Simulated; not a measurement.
**CH₂BLiMg: density, localisation and related maps**

```yaml
atoms:
  - { symbol: C, position_ang: [-0.5969, 1.4977, 2.6785] }
  - { symbol: B, position_ang: [-1.7403, 1.6696, 2.0025] }
  - { symbol: Li, position_ang: [-1.1022, -0.4606, 2.9230] }
  - { symbol: Mg, position_ang: [-1.6592, 1.2316, 5.2790] }
  - { symbol: H, position_ang: [-2.8245, 1.7110, 1.5214] }
  - { symbol: H, position_ang: [0.4200, 1.5923, 3.0415] }
```

Geometry: B3LYP-D3(BJ)/def2-SVP.

All numbers below come from isolated molecule in a Gaussian basis; Kohn-Sham density functional theory, functional PBE0.

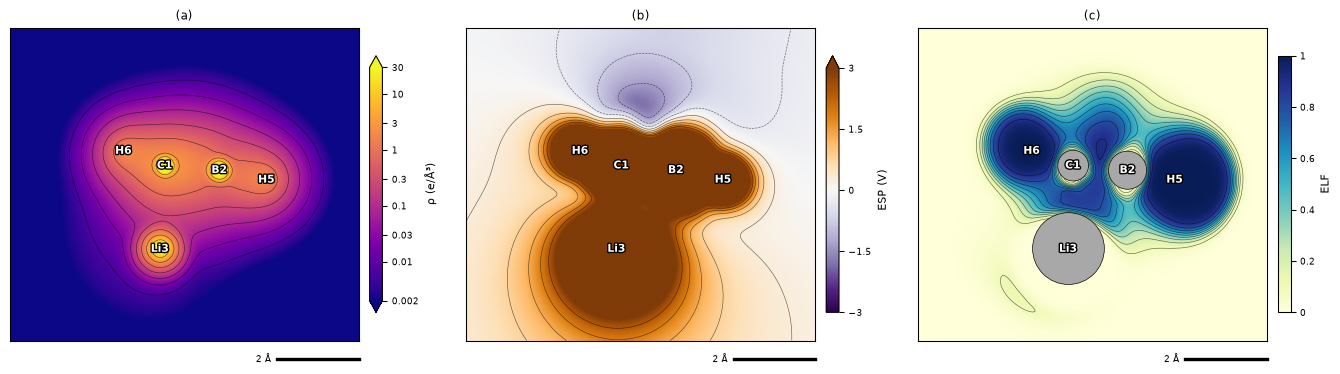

Figure 1. (a) total electron density; (b) electrostatic potential; (c) ELF on the plane of atoms C1, B2 and Li3. Grey discs cover the atomic cores in the ELF map.

### What does the map show?

The section cuts through C, B, Li and H sites.
C–B (1.34 Å): ρ at the midpoint is about 1.9 e/Å³; the ELF peaks at about 0.85 between the atoms (a covalent bond).
C–Li (2.04 Å): ρ at the midpoint is about 0.38 e/Å³; the ELF peaks at about 0.85 in the valence shell of C, 0.7 Å from its nucleus, and is about 0.80 at the midpoint.
Li–B (2.41 Å): ρ is about 0.31 e/Å³ halfway; the ELF peaks at about 0.80 in the valence shell of B, 1.2 Å from its nucleus, and is about 0.80 at the midpoint.
C–H (1.08 Å): ρ is about 2 e/Å³ halfway; the ELF climbs to about 1 towards the hydrogen, as it does in any bond to H (an ordinary covalent bond to hydrogen).
B–H (1.19 Å): ρ at the midpoint is about 1.3 e/Å³; the ELF climbs to about 1 towards the hydrogen; a covalent bond by its length.
Outside the dense part of the molecule the potential is most negative (−1.8 V) near C1.

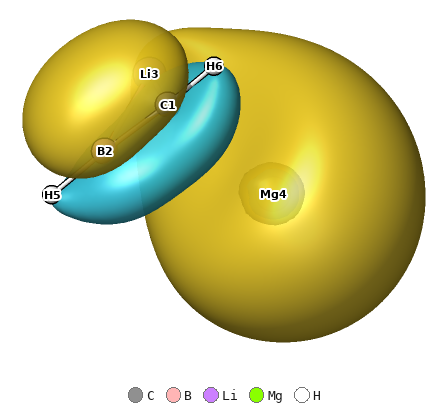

Figure 2. The HOMO at ±0.05 Å⁻³ᐟ² (yellow and cyan are the two phases), seen at a tilt.

### Describe this orbital and give its energy.

Its weight (Hirshfeld) is mainly on Mg4 (about 70 %), C1 (about 10 %) and B2 (about 10 %). Its energy is −4.55 eV.

The run behind this (6 atoms in its input) needed 9 s (wall time) on one thread of Intel Xeon at 2.5 GHz (Skylake/Cascade Lake). Command: `dft run input.yaml --threads 1 --pin off --max-ram 2610MiB --events-out events.jsonl --progress --plain --runs-dir runs`. The host was shared, so the time is rough. The program was a development build.
